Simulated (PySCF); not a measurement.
**C₇H₁₄O₃S₂: NMR shielding calculation**

- system: C₇H₁₄O₃S₂
- method: GIAO mPW1PW91/6-31G* NMR shielding, non-relativistic, gas phase (PySCF 2.14.0)

The geometry comes from this level: GFN2-xTB. Figures and captions count atoms from 1; the log counts them from 0 in places.

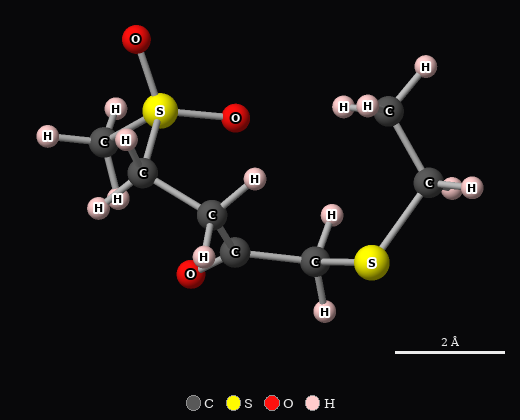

The structure (ball-and-stick view, seen at a tilt). Bond lengths as drawn: C–C 1.51 to 1.52 Å, C–H 1.08 to 1.09 Å, C–O 1.21 Å, C–S 1.81 to 1.84 Å and O–S 1.44 Å.

The input
```
{"job": {"xc": "mPW1PW91", "basis": "6-31G*", "kind": "nmr", "pop": false}, "charge": 0, "multiplicity": 1}
C      2.651405     1.048268    -0.360518
C      3.267894    -0.333901    -0.264483
S      2.367368    -1.459657     0.861750
C      0.867049    -1.792357    -0.114257
C     -0.425074    -1.345537     0.515182
O     -1.471989    -1.873243     0.221882
C     -0.357865    -0.220474     1.525457
C     -1.628073     0.597671     1.439366
S     -1.802912     1.152521    -0.302669
C     -3.260943     0.303547    -0.953259
O     -2.059419     2.566872    -0.303458
O     -0.641544     0.707219    -1.037237
H      1.629837     1.007343    -0.736238
H      2.651806     1.532067     0.614269
H      3.238614     1.658247    -1.044397
H      4.272572    -0.286542     0.155118
H      3.313833    -0.823302    -1.237460
H      0.817769    -2.859925    -0.334318
H      0.955980    -1.242996    -1.052517
H      0.512514     0.401915     1.327358
H     -0.238864    -0.664974     2.517844
H     -1.600408     1.492078     2.053471
H     -2.507924     0.002581     1.665991
H     -4.122989     0.650868    -0.399310
H     -3.099771    -0.760342    -0.833212
H     -3.349914     0.564666    -2.000326
```

The first line tells a small driver script what to run in PySCF; the rest is the geometry in Å.

Hardware: 1 CPU thread, shared host.

Launched with:
```bash
OMP_NUM_THREADS=1 python <driver script> task.json out
```

Output
```
coarse grid: 22792 points
cycle   1  E = -1296.8140975884  dE =  2.287e+00  |g| = 1.327e+00  |ddm| = 5.003e+00
cycle   2  E = -1295.9561465291  dE =  8.580e-01  |g| = 2.489e+00  |ddm| = 3.681e+00
cycle   3  E = -1297.1508602630  dE = -1.195e+00  |g| = 2.361e-01  |ddm| = 2.678e+00
cycle   4  E = -1297.1620750216  dE = -1.121e-02  |g| = 1.113e-01  |ddm| = 3.195e-01
cycle   5  E = -1297.1640832690  dE = -2.008e-03  |g| = 5.253e-02  |ddm| = 1.338e-01
cycle   6  E = -1297.1646463289  dE = -5.631e-04  |g| = 7.527e-03  |ddm| = 5.053e-02
cycle   7  E = -1297.1646586299  dE = -1.230e-05  |g| = 1.801e-03  |ddm| = 1.015e-02
cycle   8  E = -1297.1646593933  dE = -7.635e-07  |g| = 5.648e-04  |ddm| = 2.729e-03
final grid: 210784 points
cycle   9  E = -1297.0386354305  dE = -7.060e-05  |g| = 1.104e-02  |ddm| = 4.363e-02
cycle  10  E = -1297.0386064715  dE =  2.896e-05  |g| = 1.611e-02  |ddm| = 2.419e-02
cycle  11  E = -1297.0386638618  dE = -5.739e-05  |g| = 3.133e-03  |ddm| = 1.556e-02
cycle  12  E = -1297.0386657953  dE = -1.934e-06  |g| = 3.910e-04  |ddm| = 2.917e-03
cycle  13  E = -1297.0386658230  dE = -2.766e-08  |g| = 2.128e-04  |ddm| = 6.350e-04
cycle  14  E = -1297.0386658311  dE = -8.070e-09  |g| = 6.854e-05  |ddm| = 2.326e-04
cycle  15  E = -1297.0386658321  dE = -9.836e-10  |g| = 1.432e-05  |ddm| = 9.245e-05
```

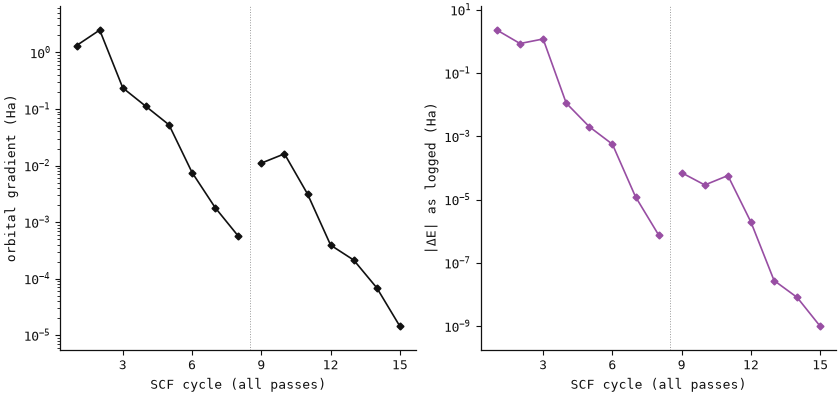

Convergence of the self-consistent field: orbital gradient and size of the energy change against the SCF cycle. The dotted line marks the change from a coarse to the final integration grid. The first 8 cycles use a coarse grid, the final grid takes over at cycle 9, and the field converges after 15 cycles in all.

```
converged SCF energy = -1297.0386658321

GIAO shielding tensors (ppm)
atom      isotropic    diamagn.    paramagn.     s11        s22        s33       span
  0 C      179.107     251.151     -72.045    162.550    180.176    194.594     32.044
  1 C      161.239     245.614     -84.375    148.086    153.862    181.769     33.683
  2 S      560.678    1055.173    -494.495    471.625    487.140    723.268    251.643
  3 C      150.088     255.454    -105.366    130.539    148.341    171.383     40.844
  4 C       -7.926     247.143    -255.070    -74.089    -55.519    105.829    179.917
  5 O     -216.663     399.866    -616.529   -711.938   -316.850    378.799   1090.737
  6 C      158.119     254.947     -96.828    139.141    164.327    170.889     31.747
  7 C      140.495     258.653    -118.158    105.690    129.783    186.013     80.323
  8 S      254.458    1049.548    -795.090    109.067    258.084    396.223    287.155
  9 C      150.480     260.433    -109.954    123.382    129.426    198.631     75.249
 10 O      142.181     393.350    -251.169     88.503    128.884    209.156    120.653
 11 O      148.360     406.499    -258.139    100.180    124.930    219.968    119.788
 12 H       29.942      31.503      -1.560     23.982     28.960     36.885     12.903
 13 H       31.196      31.597      -0.402     28.356     29.320     35.910      7.554
 14 H       31.166      30.719       0.447     25.970     28.754     38.774     12.804
 15 H       29.934      28.905       1.029     23.953     28.389     37.459     13.506
 16 H       29.800      29.159       0.641     24.182     29.019     36.198     12.017
 17 H       28.827      30.365      -1.537     22.144     29.524     34.815     12.671
 18 H       29.001      32.884      -3.883     26.569     28.103     32.331      5.762
 19 H       28.087      33.264      -5.177     23.400     25.950     34.912     11.512
 20 H       30.185      31.313      -1.129     24.972     30.497     35.086     10.114
 21 H       29.659      31.621      -1.962     25.867     29.198     33.913      8.046
 22 H       28.841      32.181      -3.340     26.273     28.424     31.825      5.552
 23 H       30.270      28.780       1.490     27.392     28.413     35.004      7.611
 24 H       29.493      32.469      -2.976     24.755     31.042     32.682      7.927
 25 H       30.136      29.421       0.715     27.448     27.923     35.036      7.588
```

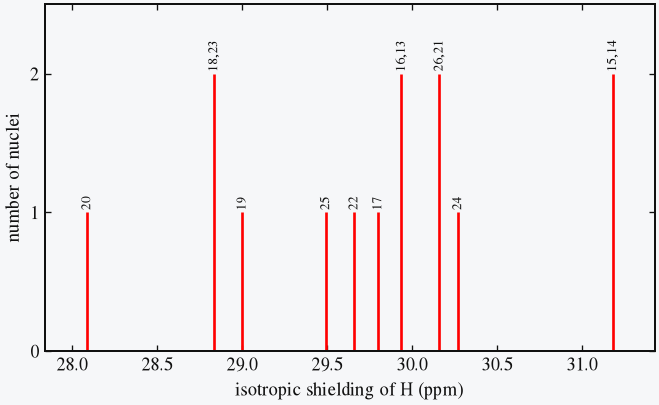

Isotropic shieldings of the hydrogen nuclei in this fixed geometry, labelled by atom number; shielding grows to the right, so chemical shift grows to the left. The least shielded is H20 (28.1 ppm), the most shielded H14 (31.2 ppm).

Key numbers

```tsv
quantity	value
outcome	converged
total energy	−1297.038666 hartree
HOMO	−6.41 eV
LUMO	−0.53 eV
dipole moment	1.50 D
isotropic shielding, C	−7.9 to 179.1 ppm
isotropic shielding, S	254.5 to 560.7 ppm
isotropic shielding, O	−216.7 to 148.4 ppm
isotropic shielding, H	28.1 to 31.2 ppm
wall time	51 s
peak memory	1.5 GiB
```

Hardware used: one thread of Arm Neoverse V1. The machine was shared with other jobs.
